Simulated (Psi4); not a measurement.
## Energy and gradient calculation, with input and output: C$_{2}$H$_{2}$Cl$_{2}$Sn

System: C$_{2}$H$_{2}$Cl$_{2}$Sn.
Method: PBE/def2-SVPD, RKS, core potentials def2 (Psi4 1.11).

The geometry comes from this level: PBE0-D4/def2-TZVP.

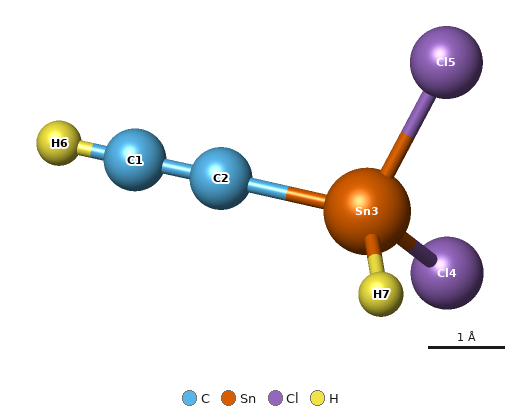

Fig. 1: The structure as given in the input (ball-and-stick view, seen at a tilt; atoms are numbered from 1 in the order of the input). Sticks mark near contacts. Bond lengths as drawn: Cl–Sn 2.31 Å, C–C 1.20 Å, C–H 1.07 Å, C–Sn 2.06 Å and H–Sn 1.69 Å.

**Input (input.in)**
```
memory 1600 MB

molecule mol {
  0 1
  C     -1.668000     1.349700     0.386500
  C     -0.744900     0.592400     0.224500
  Sn     0.833800    -0.704500    -0.025300
  Cl     0.163900    -2.365900    -1.482000
  Cl     2.540200     0.448400    -1.069500
  H     -2.485300     2.020900     0.525300
  H      1.421600    -1.409000     1.394900
  units angstrom
  symmetry c1
}

set {
  basis              def2-SVPD
  scf_type           df
  damping_percentage 30
}

E, wfn = gradient('pbe', return_wfn=True)
```

Launched with:
```bash
psi4 -i input.in -o input.out -n 1
```

**What the program printed**
```
Psi4 1.11 release

gradient() will perform analytic gradient computation.

   => Loading Basis Set <=

    Name: DEF2-SVPD
    Role: ORBITAL
    Keyword: BASIS

    !!!  WARNING: ECP capability is in beta. Please check occupations closely.  !!!

         ---------------------------------------------------------
                                   SCF
                              RKS Reference
                        1 Threads,   1525 MiB Core
         ---------------------------------------------------------

  ==> Geometry <==

    Molecular point group: c1
    Full point group: C1

    Geometry (in Angstrom), charge = 0, multiplicity = 1:

       Center              X                  Y                   Z               Mass
    ------------   -----------------  -----------------  -----------------  -----------------
         C           -2.430115689823     1.940845253186     0.770966950137    12.000000000000
         C           -1.507015689823     1.183545253186     0.608966950137    12.000000000000
         SN           0.071684310177    -0.113354746814     0.359166950137   119.902201630000
         CL          -0.598215689823    -1.774754746814    -1.097533049863    34.968852682000
         CL           1.778084310177     1.039545253186    -0.685033049863    34.968852682000
         H           -3.247415689823     2.612045253186     0.909766950137     1.007825032230
         H            0.659484310177    -0.817854746814     1.779366950137     1.007825032230

  Running in c1 symmetry.

  Rotational constants: A =      0.05874  B =      0.05594  C =      0.03408 [cm^-1]
  Rotational constants: A =   1760.92163  B =   1677.17088  C =   1021.57396 [MHz]
  Nuclear repulsion =  362.697049303029701

  Charge       = 0
  Multiplicity = 1
  Electrons    = 70
  Nalpha       = 35
  Nbeta        = 35

  ==> Algorithm <==

  SCF Algorithm Type is DF.
  DIIS enabled.
  MOM disabled.
  Fractional occupation disabled.
  Guess Type is SAD.
  Energy threshold   = 1.00e-08
  Density threshold  = 1.00e-08
  Integral threshold = 1.00e-12

  ==> Primary Basis <==

  Basis Set: DEF2-SVPD
    Blend: DEF2-SVPD
    Number of shells: 58
    Number of basis functions: 142
    Number of Cartesian functions: 153
    Spherical Harmonics?: true
    Max angular momentum: 2

  Core potential: DEF2-SVPD
    Number of shells: 4
    Number of ECP primitives: 18
    Number of ECP core electrons: 28
    Max angular momentum: 3

  ==> DFT Potential <==

   => LibXC <=

    Version 7.1.2

   => Composite Functional: PBE <=

    PBE GGA Exchange-Correlation Functional

    Deriv               =              1
    GGA                 =           TRUE
    Meta                =          FALSE

    Exchange Hybrid     =          FALSE
    MP2 Hybrid          =          FALSE

   => Exchange Functionals <=

    1.0000     XC_GGA_X_PBE

   => Correlation Functionals <=

    1.0000     XC_GGA_C_PBE

   => LibXC Density Thresholds  <==

    XC_GGA_C_PBE:  1.00E-12
    XC_GGA_X_PBE:  1.00E-15

   => Molecular Quadrature <=

    Radial Scheme          =       TREUTLER
    Pruning Scheme         =           NONE
    Nuclear Scheme         =       TREUTLER

    Blocking Scheme        =         OCTREE
    BS radius alpha        =              1
    Pruning alpha          =              1
    Radial Points          =             75
    Spherical Points       =            302
    Total Points           =         152184
    Total Blocks           =           1221
    Max Points             =            256
    Max Functions          =            135
    Weights Tolerance      =       1.00E-15

   => Loading Basis Set <=

    Name: (DEF2-SVPD AUX)
    Role: JKFIT
    Keyword: DF_BASIS_SCF

  ==> Integral Setup <==

  DFHelper Memory: AOs need 0.104 GiB; user supplied 0.641 GiB.
  SCF_SUBTYPE=INCORE selected. In-core MEM_DF algorithm will be used.
  Using in-core AOs.

  ==> MemDFJK: Density-Fitted J/K Matrices <==

    J tasked:                   Yes
    K tasked:                    No
    wK tasked:                   No
    Memory [MiB]:               656
    Algorithm:                 Core
    Schwarz Cutoff:           1E-12
    Mask sparsity (%):       3.1938
    Fitting Condition:        1E-10

   => Auxiliary Basis Set <=

  Basis Set: (DEF2-SVPD AUX)
    Blend: DEF2-UNIVERSAL-JKFIT
    Number of shells: 184
    Number of basis functions: 660
    Number of Cartesian functions: 837
    Spherical Harmonics?: true
    Max angular momentum: 5

  Cached 100.0% of DFT collocation blocks in 0.477 [GiB].

  Minimum eigenvalue in the overlap matrix is 3.9249638207E-05.
  Reciprocal condition number of the overlap matrix is 5.2574880143E-06.
    Using symmetric orthogonalization.

  ==> Pre-Iterations <==

  SCF Guess: Superposition of Atomic Densities via on-the-fly atomic UHF (no occupation information).

   -------------------------
    Irrep   Nso     Nmo
   -------------------------
     A        142     142
   -------------------------
    Total     142     142
   -------------------------

  ==> Iterations <==

                           Total Energy        Delta E     RMS |[F,P]|

   @DF-RKS iter SAD: -1210.06756203641839   -1.21007e+03   0.00000e+00
   @DF-RKS iter   1: -1210.59483259702324   -5.27271e-01   7.57216e-03 DIIS/ADIIS
   @DF-RKS iter   2: -1208.77276858615573    1.82206e+00   1.27880e-02 DIIS/ADIIS/DAMP=30%
   @DF-RKS iter   3: -1207.49730822522702    1.27546e+00   2.80471e-03 DIIS/ADIIS/DAMP=30%
   @DF-RKS iter   4: -1210.23174763012958   -2.73444e+00   4.83201e-03 DIIS/ADIIS/DAMP=30%
   @DF-RKS iter   5: -1210.93174147174955   -6.99994e-01   2.33649e-03 DIIS/ADIIS/DAMP=30%
   @DF-RKS iter   6: -1211.13640518581315   -2.04664e-01   2.09825e-03 DIIS/ADIIS/DAMP=30%
   @DF-RKS iter   7: -1211.07927623702153    5.71289e-02   1.64584e-03 DIIS/ADIIS/DAMP=30%
   @DF-RKS iter   8: -1211.17891347531986   -9.96372e-02   1.08642e-03 DIIS/ADIIS/DAMP=30%
   @DF-RKS iter   9: -1211.18484084796523   -5.92737e-03   6.19767e-04 DIIS/ADIIS/DAMP=30%
   @DF-RKS iter  10: -1211.23038642329811   -4.55456e-02   3.94163e-04 DIIS/ADIIS/DAMP=30%
   @DF-RKS iter  11: -1211.23871646385874   -8.33004e-03   1.26352e-04 DIIS/ADIIS/DAMP=30%
   @DF-RKS iter  12: -1211.26657097941620   -2.78545e-02   4.81094e-05 DIIS/DAMP=30%
   @DF-RKS iter  13: -1211.29033174187271   -2.37608e-02   4.55836e-05 DIIS/DAMP=30%
   @DF-RKS iter  14: -1211.29220541459836   -1.87367e-03   1.38873e-05 DIIS/DAMP=30%
   @DF-RKS iter  15: -1211.29688325786333   -4.67784e-03   1.09335e-05 DIIS/DAMP=30%
   @DF-RKS iter  16: -1211.29792765805200   -1.04440e-03   4.13676e-06 DIIS/DAMP=30%
   @DF-RKS iter  17: -1211.29885452762460   -9.26870e-04   2.66788e-06 DIIS/DAMP=30%
   @DF-RKS iter  18: -1211.29958887482007   -7.34347e-04   3.82045e-06 DIIS/DAMP=30%
   @DF-RKS iter  19: -1211.29895354150403    6.35333e-04   4.56729e-07 DIIS/DAMP=30%
   @DF-RKS iter  20: -1211.29929197536057   -3.38434e-04   6.26423e-07 DIIS/DAMP=30%
   @DF-RKS iter  21: -1211.29943422914516   -1.42254e-04   1.06562e-06 DIIS/DAMP=30%
   @DF-RKS iter  22: -1211.29930936316123    1.24866e-04   4.33938e-07 DIIS/DAMP=30%
   @DF-RKS iter  23: -1211.29932332051953   -1.39574e-05   2.19363e-07 DIIS/DAMP=30%
   @DF-RKS iter  24: -1211.29936183354243   -3.85130e-05   1.94060e-07 DIIS/DAMP=30%
   @DF-RKS iter  25: -1211.29936371460690   -1.88106e-06   1.35055e-07 DIIS/DAMP=30%
   @DF-RKS iter  26: -1211.29936844619988   -4.73159e-06   8.54882e-08 DIIS/DAMP=30%
   @DF-RKS iter  27: -1211.29937031731674   -1.87112e-06   6.39673e-08 DIIS/DAMP=30%
   @DF-RKS iter  28: -1211.29937200513473   -1.68782e-06   4.16328e-08 DIIS/DAMP=30%
   @DF-RKS iter  29: -1211.29937076679516    1.23834e-06   9.37211e-09 DIIS/DAMP=30%
   @DF-RKS iter  30: -1211.29937461306895   -3.84627e-06   9.25275e-09 DIIS/DAMP=30%
   @DF-RKS iter  31: -1211.29937527974835   -6.66679e-07   5.41443e-09 DIIS/DAMP=30%
   @DF-RKS iter  32: -1211.29937570970606   -4.29958e-07   3.69454e-09 DIIS/DAMP=30%
   @DF-RKS iter  33: -1211.29937560250437    1.07202e-07   2.90021e-10 DIIS/DAMP=30%
   @DF-RKS iter  34: -1211.29937608746172   -4.84957e-07   4.60164e-10 DIIS/DAMP=30%
   @DF-RKS iter  35: -1211.29937618140661   -9.39449e-08   6.37378e-10 DIIS/DAMP=30%
   @DF-RKS iter  36: -1211.29937612262074    5.87859e-08   2.44798e-10 DIIS/DAMP=30%
   @DF-RKS iter  37: -1211.29937614987443   -2.72537e-08   1.84559e-10 DIIS/DAMP=30%
   @DF-RKS iter  38: -1211.29937614409346    5.78098e-09   6.47947e-11 DIIS/DAMP=30%
  Energy and wave function converged.

  ==> Post-Iterations <==

   Electrons on quadrature grid:
      Ntotal   =   69.9999987240 ; deviation = -1.276e-06

    Orbital Energies [Eh]
    ---------------------

    Doubly Occupied:

       1A   -100.654306     2A   -100.654279     3A     -9.932422
       4A     -9.923405     5A     -9.186731     6A     -9.186708
       7A     -7.015808     8A     -7.015789     9A     -7.007945
      10A     -7.007922    11A     -7.007642    12A     -7.007620
      13A     -4.962065    14A     -3.345148    15A     -3.343146
      16A     -3.339747    17A     -1.012766    18A     -1.010530
      19A     -1.006646    20A     -1.003884    21A     -1.003741
      22A     -0.756717    23A     -0.738343    24A     -0.692669
      25A     -0.529183    26A     -0.488369    27A     -0.379947
      28A     -0.359006    29A     -0.357550    30A     -0.299520
      31A     -0.295967    32A     -0.289767    33A     -0.288715
      34A     -0.284092    35A     -0.282058

    Virtual:

      36A     -0.094896    37A     -0.075544    38A     -0.057048
      39A     -0.005218    40A     -0.003496    41A      0.002356
      42A      0.025546    43A      0.044210    44A      0.054696
      45A      0.056557    46A      0.056955    47A      0.074383
      48A      0.076544    49A      0.091603    50A      0.091726
      51A      0.097976    52A      0.108489    53A      0.113206
      54A      0.129891    55A      0.132257    56A      0.137303
      57A      0.137455    58A      0.171539    59A      0.187092
      60A      0.197139    61A      0.200131    62A      0.220944
      63A      0.221171    64A      0.223742    65A      0.234979
      66A      0.241012    67A      0.246851    68A      0.251749
      69A      0.268046    70A      0.277688    71A      0.284687
      72A      0.307664    73A      0.310519    74A      0.324012
      75A      0.326506    76A      0.337339    77A      0.361746
      78A      0.366882    79A      0.371130    80A      0.392091
      81A      0.418450    82A      0.424569    83A      0.434987
      84A      0.449208    85A      0.454771    86A      0.506005
      87A      0.507221    88A      0.542539    89A      0.560113
      90A      0.564026    91A      0.598822    92A      0.603737
      93A      0.632151    94A      0.682091    95A      0.728507
      96A      0.740605    97A      0.777772    98A      0.789774
      99A      0.855346   100A      0.907346   101A      0.913661
     102A      0.916323   103A      0.918694   104A      0.922479
     105A      0.938464   106A      0.945055   107A      0.950695
     108A      0.954129   109A      0.984784   110A      1.008591
     111A      1.011671   112A      1.022253   113A      1.026169
     114A      1.049059   115A      1.057120   116A      1.094036
     117A      1.110029   118A      1.132120   119A      1.165989
     120A      1.359295   121A      1.366600   122A      1.445543
     123A      1.461693   124A      1.508356   125A      1.612802
     126A      1.622441   127A      1.635986   128A      1.649943
     129A      1.762444   130A      1.765496   131A      1.874544
     132A      1.931249   133A      1.933787   134A      2.135815
     135A      2.633409   136A      2.633550   137A      2.649106
     138A      3.602920   139A     15.497861   140A     15.546694
     141A     16.310707   142A     52.268947

    Final Occupation by Irrep:
              A
    DOCC [    35 ]
    NA   [    35 ]
    NB   [    35 ]

  @DF-RKS Final Energy: -1211.29937614409346

   => Energetics <=

    Nuclear Repulsion Energy =            362.6970493030297007
    One-Electron Energy =               -2472.2307848056425428
    Two-Electron Energy =                 983.8097586411771545
    DFT Exchange-Correlation Energy =     -85.5753992826581538
    Empirical Dispersion Energy =           0.0000000000000000
    VV10 Nonlocal Energy =                  0.0000000000000000
    Total Energy =                      -1211.2993761440934577

Computation Completed

Properties will be evaluated at   0.000000,   0.000000,   0.000000 [a0]

Properties computed using the SCF density matrix

 Multipole Moments:

 ------------------------------------------------------------------------------------
     Multipole            Electronic (a.u.)      Nuclear  (a.u.)        Total (a.u.)
 ------------------------------------------------------------------------------------

 L = 1.  Multiply by 2.5417464519 to convert [e a0] to [Debye]
 Dipole X            :          8.1334989           -8.6471945           -0.5136957
 Dipole Y            :        -10.1800757           10.4845175            0.3044418
 Dipole Z            :         22.4905011          -21.6056422            0.8848589
 Magnitude           :                                                    1.0674940

 ------------------------------------------------------------------------------------

	total time  =         28 seconds =       0.47 minutes

         ------------------------------------------------------------
                                   SCF GRAD
         ------------------------------------------------------------

  ==> Geometry <==

    Molecular point group: c1
    Full point group: C1

    Geometry (in Angstrom), charge = 0, multiplicity = 1:

       Center              X                  Y                   Z               Mass
    ------------   -----------------  -----------------  -----------------  -----------------
         C           -2.430115689823     1.940845253186     0.770966950137    12.000000000000
         C           -1.507015689823     1.183545253186     0.608966950137    12.000000000000
         SN           0.071684310177    -0.113354746814     0.359166950137   119.902201630000
         CL          -0.598215689823    -1.774754746814    -1.097533049863    34.968852682000
         CL           1.778084310177     1.039545253186    -0.685033049863    34.968852682000
         H           -3.247415689823     2.612045253186     0.909766950137     1.007825032230
         H            0.659484310177    -0.817854746814     1.779366950137     1.007825032230

  Nuclear repulsion =  362.697049303029701

  ==> Basis Set <==

  Basis Set: DEF2-SVPD
    Blend: DEF2-SVPD
    Number of shells: 58
    Number of basis functions: 142
    Number of Cartesian functions: 153
    Spherical Harmonics?: true
    Max angular momentum: 2

  Core potential: DEF2-SVPD
    Number of shells: 4
    Number of ECP primitives: 18
    Number of ECP core electrons: 28
    Max angular momentum: 3

  ==> DFJKGrad: Density-Fitted SCF Gradients <==

    Gradient:                    1
    J tasked:                  Yes
    K tasked:                   No
    wK tasked:                  No
    Integrals threads:           1
    Memory [MiB]:             1144
    Schwarz Cutoff:          1E-12
    Fitting Condition:       1E-10

   => Auxiliary Basis Set <=

  Basis Set: (DEF2-SVPD AUX)
    Blend: DEF2-UNIVERSAL-JKFIT
    Number of shells: 184
    Number of basis functions: 660
    Number of Cartesian functions: 837
    Spherical Harmonics?: true
    Max angular momentum: 5

  ==> DFT Potential <==

   => LibXC <=

    Version 7.1.2

   => Composite Functional: PBE <=

    PBE GGA Exchange-Correlation Functional

    Deriv               =              1
    GGA                 =           TRUE
    Meta                =          FALSE

    Exchange Hybrid     =          FALSE
    MP2 Hybrid          =          FALSE

   => Exchange Functionals <=

    1.0000     XC_GGA_X_PBE

   => Correlation Functionals <=

    1.0000     XC_GGA_C_PBE

   => LibXC Density Thresholds  <==

    XC_GGA_C_PBE:  1.00E-12
    XC_GGA_X_PBE:  1.00E-15

   => Molecular Quadrature <=

    Radial Scheme          =       TREUTLER
    Pruning Scheme         =           NONE
    Nuclear Scheme         =       TREUTLER

    Blocking Scheme        =         OCTREE
    BS radius alpha        =              1
    Pruning alpha          =              1
    Radial Points          =             75
    Spherical Points       =            302
    Total Points           =         152184
    Total Blocks           =           1221
    Max Points             =            256
    Max Functions          =            135
    Weights Tolerance      =       1.00E-15

  -Total Gradient:
     Atom            X                  Y                   Z
    ------   -----------------  -----------------  -----------------
       1        0.026099537124    -0.021381759128    -0.004775609557
       2       -0.028072081097     0.023015706082     0.004998762548
       3        0.003982730249    -0.001346206129    -0.013890652065
       4        0.005477605040     0.013697431839     0.011812867746
       5       -0.014039558651    -0.009418769483     0.008393970964
       6        0.008882853787    -0.007291050182    -0.001489746486
       7       -0.002185970887     0.002530931579    -0.004667269057

	total time  =          6 seconds =       0.10 minutes

    Psi4 run time: 0:00:33.50
```

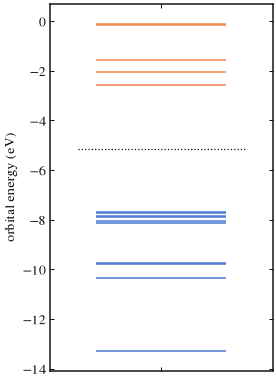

Fig. 2: Orbital energies near the frontier; the dotted line parts filled from empty levels, and levels within 0.02 eV of each other stand side by side. Highest filled −7.68 eV, lowest empty −2.58 eV, 5.10 eV apart.

**Results in brief**

| quantity | value |
| --- | --- |
| outcome | converged |
| total energy | −1211.299376 hartree |
| basis functions | 142 |
| largest force | 1.884 eV/Å |
| HOMO | −7.68 eV |
| LUMO | −2.58 eV |
| dipole moment | 2.71 D |
| hardware | 1 thread of Intel Xeon @ 2.50GHz (Skylake/Cascade Lake), 16 GiB of memory available, shared host |
| wall time | 35 s |
| peak memory | 0.81 GiB |
